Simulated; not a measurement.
**Molecular dynamics, with input and output: Ge2SiNH11 (part 1 of 3)**

Ge2SiNH11, computed with RKS PBE/def2-SVP.

It belongs to a series of runs on one base structure; here: dynamics from the highest image of the converged band. Figures and captions count atoms from 1; the log counts them from 0 in places.

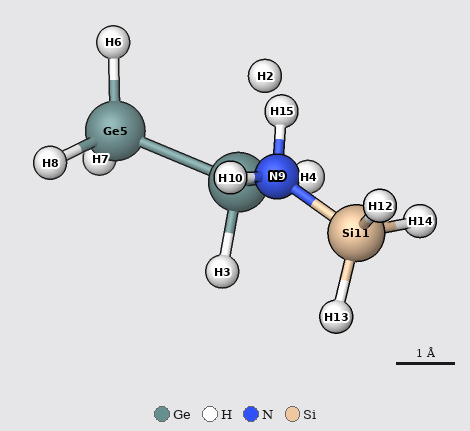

*The starting structure (ball-and-stick view, seen at a tilt; atoms are numbered from 1 in the order of the input). Sticks mark near contacts.*

Bond lengths as drawn: Ge–Ge 2.45 Å, Ge–H 1.55 to 1.59 Å, Ge–N 2.08 Å, H–N 1.03 to 1.23 Å, H–Si 1.50 Å and N–Si 1.80 Å.

Input:
```yaml
crystal:
  periodic: [false, false, false]
  atoms:
    - { symbol: Ge, position_ang: [0.149928, -0.803972, -0.005563] }
    - { symbol: H, position_ang: [-0.854867, -1.38929, 1.630237] }
    - { symbol: H, position_ang: [1.341236, -0.757624, -1.060891] }
    - { symbol: H, position_ang: [0.088438, 0.635982, 0.568134] }
    - { symbol: Ge, position_ang: [-1.752502, -1.594708, -1.33771] }
    - { symbol: H, position_ang: [-2.971472, -1.959246, -0.454473] }
    - { symbol: H, position_ang: [-2.165168, -0.499421, -2.364108] }
    - { symbol: H, position_ang: [-1.321918, -2.852548, -2.145495] }
    - { symbol: "N", position_ang: [1.266065, -2.00218, 1.284] }
    - { symbol: H, position_ang: [1.269587, -2.969951, 0.920402] }
    - { symbol: Si, position_ang: [2.861106, -1.480546, 1.935255] }
    - { symbol: H, position_ang: [3.288201, -2.425764, 3.023235] }
    - { symbol: H, position_ang: [3.91765, -1.449341, 0.867188] }
    - { symbol: H, position_ang: [2.653265, -0.103974, 2.491693] }
    - { symbol: H, position_ang: [0.18085, -1.825314, 1.825592] }
basis:
  gaussian: { orbitals: def2-SVP }
hamiltonian:
  xc: pbe
md:
  timestep: 0.5
  n_steps: 200
  ensemble: nve
  temperature: 300.0
  initial_velocities: maxwell_boltzmann
  seed: 2339
```

Run as:
```bash
dft run input.yaml --threads 4 --pin off --max-ram 5120MiB --backend cpu --events-out ev --progress --plain --runs-dir out
```

The program's output:
```
Engine: dft, aarch64-unknown-linux-gnu
Functional definition: PBE
  parameter kappa = 0.804
  parameter beta = 0.06672455060314922
  exchange = pbe_x(kappa = kappa, mu = beta*pi^2/3)
  correlation = pbe_c(beta = beta)
1708 factors; their error is unknown
mean field evaluation 1: about -122532.6129 eV, gradient 6.1e1 eV
mean field evaluation 2: about -122504.1125 eV, gradient 1.2e2 eV
mean field evaluation 4: about -122539.7822 eV, gradient 6.1e0 eV
mean field evaluation 8: about -122539.7268 eV, gradient 2.2e-1 eV
mean field evaluation 16: about -122539.7269 eV, gradient 5.4e-5 eV
mean field -122539.72691673 eV, -4503.2519037797 hartree, gradient 5.4e-5 eV, S^2 0.000000; 0 other end points of the search recorded, 0 dependent functions left out
the calculation of the forces begins
reference -122539.72696490 eV, -4503.2519055499 hartree; 48, 48 occupied and 103, 103 virtual orbitals, 1708 factors
md step     0: t =     0.00 fs  T =   300.0 K  F+E_penalty+E_count = -122539.72691673 eV  E_kin = 0.504114 eV  conserved = -122539.22280273 eV  (27 SCF iters)
these checks for a lower state are left out or cut short: starts, cluster_reference, orbital_swaps, neighbouring_geometries, increment
1708 factors; their error is unknown
mean field -122539.71692995 eV, -4503.2515367723 hartree, gradient 1.5e-5 eV, S^2 0.000000; 0 other end points of the search recorded, 0 dependent functions left out
the calculation of the forces begins
reference -122539.71697819 eV, -4503.2515385452 hartree; 48, 48 occupied and 103, 103 virtual orbitals, 1708 factors
md step     1: t =     0.50 fs  T =   294.2 K  F+E_penalty+E_count = -122539.71692995 eV  E_kin = 0.494322 eV  conserved = -122539.22260773 eV  (31 SCF iters)
[... from here on the SCF iterations and repeated set-up lines of each step are left out, up to the last step ...]
md step     2: t =     1.00 fs  T =   278.0 K  F+E_penalty+E_count = -122539.68929427 eV  E_kin = 0.467079 eV  conserved = -122539.22221564 eV  (30 SCF iters)
md step     3: t =     1.50 fs  T =   254.9 K  F+E_penalty+E_count = -122539.65000430 eV  E_kin = 0.428262 eV  conserved = -122539.22174243 eV  (30 SCF iters)
md step     4: t =     2.00 fs  T =   229.2 K  F+E_penalty+E_count = -122539.60643029 eV  E_kin = 0.385139 eV  conserved = -122539.22129175 eV  (30 SCF iters)
md step     5: t =     2.50 fs  T =   205.1 K  F+E_penalty+E_count = -122539.56564868 eV  E_kin = 0.344706 eV  conserved = -122539.22094263 eV  (30 SCF iters)
md step     6: t =     3.00 fs  T =   185.9 K  F+E_penalty+E_count = -122539.53314990 eV  E_kin = 0.312402 eV  conserved = -122539.22074758 eV  (30 SCF iters)
md step     7: t =     3.50 fs  T =   173.3 K  F+E_penalty+E_count = -122539.51198124 eV  E_kin = 0.291250 eV  conserved = -122539.22073080 eV  (30 SCF iters)
md step     8: t =     4.00 fs  T =   167.5 K  F+E_penalty+E_count = -122539.50238505 eV  E_kin = 0.281507 eV  conserved = -122539.22087833 eV  (30 SCF iters)
md step     9: t =     4.50 fs  T =   167.2 K  F+E_penalty+E_count = -122539.50206661 eV  E_kin = 0.280938 eV  conserved = -122539.22112830 eV  (30 SCF iters)
md step    10: t =     5.00 fs  T =   170.1 K  F+E_penalty+E_count = -122539.50722620 eV  E_kin = 0.285857 eV  conserved = -122539.22136915 eV  (30 SCF iters)
md step    11: t =     5.50 fs  T =   174.3 K  F+E_penalty+E_count = -122539.51434029 eV  E_kin = 0.292879 eV  conserved = -122539.22146170 eV  (30 SCF iters)
md step    12: t =     6.00 fs  T =   179.1 K  F+E_penalty+E_count = -122539.52228521 eV  E_kin = 0.300981 eV  conserved = -122539.22130393 eV  (30 SCF iters)
md step    13: t =     6.50 fs  T =   186.2 K  F+E_penalty+E_count = -122539.53380950 eV  E_kin = 0.312889 eV  conserved = -122539.22092049 eV  (30 SCF iters)
md step    14: t =     7.00 fs  T =   199.1 K  F+E_penalty+E_count = -122539.55504717 eV  E_kin = 0.334533 eV  conserved = -122539.22051397 eV  (30 SCF iters)
md step    15: t =     7.50 fs  T =   221.4 K  F+E_penalty+E_count = -122539.59242076 eV  E_kin = 0.372019 eV  conserved = -122539.22040172 eV  (30 SCF iters)
md step    16: t =     8.00 fs  T =   254.2 K  F+E_penalty+E_count = -122539.64798615 eV  E_kin = 0.427129 eV  conserved = -122539.22085763 eV  (30 SCF iters)
md step    17: t =     8.50 fs  T =   293.7 K  F+E_penalty+E_count = -122539.71554241 eV  E_kin = 0.493527 eV  conserved = -122539.22201504 eV  (30 SCF iters)
md step    18: t =     9.00 fs  T =   330.4 K  F+E_penalty+E_count = -122539.77903338 eV  E_kin = 0.555153 eV  conserved = -122539.22388006 eV  (29 SCF iters)
md step    19: t =     9.50 fs  T =   349.5 K  F+E_penalty+E_count = -122539.81343225 eV  E_kin = 0.587244 eV  conserved = -122539.22618842 eV  (30 SCF iters)
md step    20: t =    10.00 fs  T =   335.0 K  F+E_penalty+E_count = -122539.79070487 eV  E_kin = 0.562969 eV  conserved = -122539.22773589 eV  (30 SCF iters)
md step    21: t =    10.50 fs  T =   282.0 K  F+E_penalty+E_count = -122539.69977205 eV  E_kin = 0.473880 eV  conserved = -122539.22589197 eV  (30 SCF iters)
md step    22: t =    11.00 fs  T =   216.0 K  F+E_penalty+E_count = -122539.58253629 eV  E_kin = 0.363030 eV  conserved = -122539.21950591 eV  (30 SCF iters)
md step    23: t =    11.50 fs  T =   193.1 K  F+E_penalty+E_count = -122539.53932794 eV  E_kin = 0.324520 eV  conserved = -122539.21480828 eV  (30 SCF iters)
md step    24: t =    12.00 fs  T =   248.9 K  F+E_penalty+E_count = -122539.63695440 eV  E_kin = 0.418296 eV  conserved = -122539.21865814 eV  (31 SCF iters)
md step    25: t =    12.50 fs  T =   354.1 K  F+E_penalty+E_count = -122539.82065721 eV  E_kin = 0.595107 eV  conserved = -122539.22555066 eV  (31 SCF iters)
md step    26: t =    13.00 fs  T =   450.3 K  F+E_penalty+E_count = -122539.98486670 eV  E_kin = 0.756621 eV  conserved = -122539.22824556 eV  (31 SCF iters)
md step    27: t =    13.50 fs  T =   505.6 K  F+E_penalty+E_count = -122540.07680994 eV  E_kin = 0.849653 eV  conserved = -122539.22715655 eV  (31 SCF iters)
md step    28: t =    14.00 fs  T =   521.7 K  F+E_penalty+E_count = -122540.10180536 eV  E_kin = 0.876727 eV  conserved = -122539.22507821 eV  (31 SCF iters)
md step    29: t =    14.50 fs  T =   513.2 K  F+E_penalty+E_count = -122540.08575738 eV  E_kin = 0.862366 eV  conserved = -122539.22339131 eV  (31 SCF iters)
md step    30: t =    15.00 fs  T =   494.2 K  F+E_penalty+E_count = -122540.05265687 eV  E_kin = 0.830425 eV  conserved = -122539.22223177 eV  (31 SCF iters)
md step    31: t =    15.50 fs  T =   475.5 K  F+E_penalty+E_count = -122540.02034980 eV  E_kin = 0.799019 eV  conserved = -122539.22133054 eV  (31 SCF iters)
md step    32: t =    16.00 fs  T =   465.9 K  F+E_penalty+E_count = -122540.00331904 eV  E_kin = 0.782827 eV  conserved = -122539.22049155 eV  (32 SCF iters)
md step    33: t =    16.50 fs  T =   473.2 K  F+E_penalty+E_count = -122540.01499077 eV  E_kin = 0.795211 eV  conserved = -122539.21977930 eV  (30 SCF iters)
md step    34: t =    17.00 fs  T =   504.0 K  F+E_penalty+E_count = -122540.06647913 eV  E_kin = 0.846962 eV  conserved = -122539.21951758 eV  (30 SCF iters)
md step    35: t =    17.50 fs  T =   560.3 K  F+E_penalty+E_count = -122540.16164576 eV  E_kin = 0.941467 eV  conserved = -122539.22017906 eV  (30 SCF iters)
md step    36: t =    18.00 fs  T =   635.5 K  F+E_penalty+E_count = -122540.29019518 eV  E_kin = 1.067941 eV  conserved = -122539.22225383 eV  (30 SCF iters)
md step    37: t =    18.50 fs  T =   711.2 K  F+E_penalty+E_count = -122540.42111470 eV  E_kin = 1.195070 eV  conserved = -122539.22604510 eV  (30 SCF iters)
md step    38: t =    19.00 fs  T =   755.6 K  F+E_penalty+E_count = -122540.50060256 eV  E_kin = 1.269774 eV  conserved = -122539.23082825 eV  (30 SCF iters)
md step    39: t =    19.50 fs  T =   735.2 K  F+E_penalty+E_count = -122540.46832005 eV  E_kin = 1.235489 eV  conserved = -122539.23283154 eV  (30 SCF iters)
md step    40: t =    20.00 fs  T =   650.0 K  F+E_penalty+E_count = -122540.31783611 eV  E_kin = 1.092214 eV  conserved = -122539.22562168 eV  (30 SCF iters)
md step    41: t =    20.50 fs  T =   572.8 K  F+E_penalty+E_count = -122540.17588780 eV  E_kin = 0.962598 eV  conserved = -122539.21328970 eV  (30 SCF iters)
md step    42: t =    21.00 fs  T =   596.9 K  F+E_penalty+E_count = -122540.21833050 eV  E_kin = 1.003081 eV  conserved = -122539.21524977 eV  (30 SCF iters)
md step    43: t =    21.50 fs  T =   708.5 K  F+E_penalty+E_count = -122540.41847522 eV  E_kin = 1.190574 eV  conserved = -122539.22790125 eV  (30 SCF iters)
md step    44: t =    22.00 fs  T =   808.2 K  F+E_penalty+E_count = -122540.59103927 eV  E_kin = 1.358162 eV  conserved = -122539.23287707 eV  (30 SCF iters)
md step    45: t =    22.50 fs  T =   838.7 K  F+E_penalty+E_count = -122540.63924627 eV  E_kin = 1.409283 eV  conserved = -122539.22996305 eV  (30 SCF iters)
md step    46: t =    23.00 fs  T =   809.8 K  F+E_penalty+E_count = -122540.58636506 eV  E_kin = 1.360853 eV  conserved = -122539.22551207 eV  (30 SCF iters)
md step    47: t =    23.50 fs  T =   755.2 K  F+E_penalty+E_count = -122540.49128671 eV  E_kin = 1.268962 eV  conserved = -122539.22232449 eV  (30 SCF iters)
md step    48: t =    24.00 fs  T =   702.5 K  F+E_penalty+E_count = -122540.40099820 eV  E_kin = 1.180424 eV  conserved = -122539.22057394 eV  (30 SCF iters)
md step    49: t =    24.50 fs  T =   668.5 K  F+E_penalty+E_count = -122540.34306948 eV  E_kin = 1.123326 eV  conserved = -122539.21974328 eV  (30 SCF iters)
md step    50: t =    25.00 fs  T =   661.7 K  F+E_penalty+E_count = -122540.33128170 eV  E_kin = 1.111855 eV  conserved = -122539.21942696 eV  (30 SCF iters)
md step    51: t =    25.50 fs  T =   685.2 K  F+E_penalty+E_count = -122540.37098685 eV  E_kin = 1.151417 eV  conserved = -122539.21956979 eV  (30 SCF iters)
md step    52: t =    26.00 fs  T =   737.4 K  F+E_penalty+E_count = -122540.45972179 eV  E_kin = 1.239169 eV  conserved = -122539.22055279 eV  (30 SCF iters)
md step    53: t =    26.50 fs  T =   808.5 K  F+E_penalty+E_count = -122540.58173127 eV  E_kin = 1.358620 eV  conserved = -122539.22311173 eV  (29 SCF iters)
md step    54: t =    27.00 fs  T =   875.2 K  F+E_penalty+E_count = -122540.69841893 eV  E_kin = 1.470714 eV  conserved = -122539.22770493 eV  (29 SCF iters)
md step    55: t =    27.50 fs  T =   900.5 K  F+E_penalty+E_count = -122540.74576732 eV  E_kin = 1.513109 eV  conserved = -122539.23265823 eV  (28 SCF iters)
md step    56: t =    28.00 fs  T =   854.0 K  F+E_penalty+E_count = -122540.66671985 eV  E_kin = 1.434998 eV  conserved = -122539.23172178 eV  (29 SCF iters)
md step    57: t =    28.50 fs  T =   763.6 K  F+E_penalty+E_count = -122540.50286169 eV  E_kin = 1.283201 eV  conserved = -122539.21966049 eV  (29 SCF iters)
md step    58: t =    29.00 fs  T =   731.6 K  F+E_penalty+E_count = -122540.44066725 eV  E_kin = 1.229307 eV  conserved = -122539.21136064 eV  (30 SCF iters)
md step    59: t =    29.50 fs  T =   815.7 K  F+E_penalty+E_count = -122540.59278853 eV  E_kin = 1.370611 eV  conserved = -122539.22217713 eV  (29 SCF iters)
md step    60: t =    30.00 fs  T =   938.2 K  F+E_penalty+E_count = -122540.80971769 eV  E_kin = 1.576460 eV  conserved = -122539.23325757 eV  (28 SCF iters)
md step    61: t =    30.50 fs  T =  1000.3 K  F+E_penalty+E_count = -122540.91402916 eV  E_kin = 1.680942 eV  conserved = -122539.23308735 eV  (28 SCF iters)
md step    62: t =    31.00 fs  T =   983.8 K  F+E_penalty+E_count = -122540.88107294 eV  E_kin = 1.653117 eV  conserved = -122539.22795605 eV  (28 SCF iters)
md step    63: t =    31.50 fs  T =   922.4 K  F+E_penalty+E_count = -122540.77325107 eV  E_kin = 1.549920 eV  conserved = -122539.22333101 eV  (29 SCF iters)
md step    64: t =    32.00 fs  T =   854.8 K  F+E_penalty+E_count = -122540.65682665 eV  E_kin = 1.436313 eV  conserved = -122539.22051372 eV  (29 SCF iters)
md step    65: t =    32.50 fs  T =   807.0 K  F+E_penalty+E_count = -122540.57517095 eV  E_kin = 1.355986 eV  conserved = -122539.21918503 eV  (29 SCF iters)
md step    66: t =    33.00 fs  T =   792.0 K  F+E_penalty+E_count = -122540.54972238 eV  E_kin = 1.330846 eV  conserved = -122539.21887623 eV  (29 SCF iters)
md step    67: t =    33.50 fs  T =   813.1 K  F+E_penalty+E_count = -122540.58570564 eV  E_kin = 1.366328 eV  conserved = -122539.21937806 eV  (29 SCF iters)
md step    68: t =    34.00 fs  T =   865.4 K  F+E_penalty+E_count = -122540.67505266 eV  E_kin = 1.454259 eV  conserved = -122539.22079376 eV  (27 SCF iters)
md step    69: t =    34.50 fs  T =   935.3 K  F+E_penalty+E_count = -122540.79519725 eV  E_kin = 1.571703 eV  conserved = -122539.22349379 eV  (29 SCF iters)
md step    70: t =    35.00 fs  T =   998.0 K  F+E_penalty+E_count = -122540.90476098 eV  E_kin = 1.676967 eV  conserved = -122539.22779364 eV  (29 SCF iters)
md step    71: t =    35.50 fs  T =  1017.4 K  F+E_penalty+E_count = -122540.94233160 eV  E_kin = 1.709679 eV  conserved = -122539.23265273 eV  (28 SCF iters)
md step    72: t =    36.00 fs  T =   961.7 K  F+E_penalty+E_count = -122540.84905282 eV  E_kin = 1.615950 eV  conserved = -122539.23310247 eV  (29 SCF iters)
md step    73: t =    36.50 fs  T =   847.0 K  F+E_penalty+E_count = -122540.64576432 eV  E_kin = 1.423297 eV  conserved = -122539.22246734 eV  (29 SCF iters)
md step    74: t =    37.00 fs  T =   771.0 K  F+E_penalty+E_count = -122540.50617672 eV  E_kin = 1.295498 eV  conserved = -122539.21067898 eV  (30 SCF iters)
md step    75: t =    37.50 fs  T =   818.2 K  F+E_penalty+E_count = -122540.59336012 eV  E_kin = 1.374888 eV  conserved = -122539.21847177 eV  (30 SCF iters)
md step    76: t =    38.00 fs  T =   933.3 K  F+E_penalty+E_count = -122540.80054648 eV  E_kin = 1.568328 eV  conserved = -122539.23221804 eV  (29 SCF iters)
md step    77: t =    38.50 fs  T =  1001.9 K  F+E_penalty+E_count = -122540.91817877 eV  E_kin = 1.683545 eV  conserved = -122539.23463336 eV  (28 SCF iters)
md step    78: t =    39.00 fs  T =   983.0 K  F+E_penalty+E_count = -122540.88179555 eV  E_kin = 1.651849 eV  conserved = -122539.22994616 eV  (28 SCF iters)
md step    79: t =    39.50 fs  T =   903.6 K  F+E_penalty+E_count = -122540.74311823 eV  E_kin = 1.518367 eV  conserved = -122539.22475103 eV  (29 SCF iters)
md step    80: t =    40.00 fs  T =   805.6 K  F+E_penalty+E_count = -122540.57495772 eV  E_kin = 1.353783 eV  conserved = -122539.22117505 eV  (30 SCF iters)
md step    81: t =    40.50 fs  T =   721.6 K  F+E_penalty+E_count = -122540.43173513 eV  E_kin = 1.212571 eV  conserved = -122539.21916415 eV  (29 SCF iters)
md step    82: t =    41.00 fs  T =   670.8 K  F+E_penalty+E_count = -122540.34550039 eV  E_kin = 1.127203 eV  conserved = -122539.21829762 eV  (29 SCF iters)
md step    83: t =    41.50 fs  T =   661.8 K  F+E_penalty+E_count = -122540.33037575 eV  E_kin = 1.112011 eV  conserved = -122539.21836473 eV  (29 SCF iters)
md step    84: t =    42.00 fs  T =   693.7 K  F+E_penalty+E_count = -122540.38516552 eV  E_kin = 1.165689 eV  conserved = -122539.21947616 eV  (28 SCF iters)
md step    85: t =    42.50 fs  T =   755.6 K  F+E_penalty+E_count = -122540.49180588 eV  E_kin = 1.269768 eV  conserved = -122539.22203775 eV  (30 SCF iters)
md step    86: t =    43.00 fs  T =   823.5 K  F+E_penalty+E_count = -122540.61030528 eV  E_kin = 1.383840 eV  conserved = -122539.22646502 eV  (29 SCF iters)
md step    87: t =    43.50 fs  T =   859.1 K  F+E_penalty+E_count = -122540.67566901 eV  E_kin = 1.443638 eV  conserved = -122539.23203100 eV  (30 SCF iters)
md step    88: t =    44.00 fs  T =   822.0 K  F+E_penalty+E_count = -122540.61558452 eV  E_kin = 1.381263 eV  conserved = -122539.23432114 eV  (27 SCF iters)
md step    89: t =    44.50 fs  T =   711.7 K  F+E_penalty+E_count = -122540.42174305 eV  E_kin = 1.196005 eV  conserved = -122539.22573823 eV  (29 SCF iters)
```

The PBE/def2-SVP dynamics run behind this (15 atoms in its input) needed 6 min of wall time on 4 threads of Arm Neoverse V2, with a peak memory of 0.23 GiB. The host was shared, and the program was a development build.
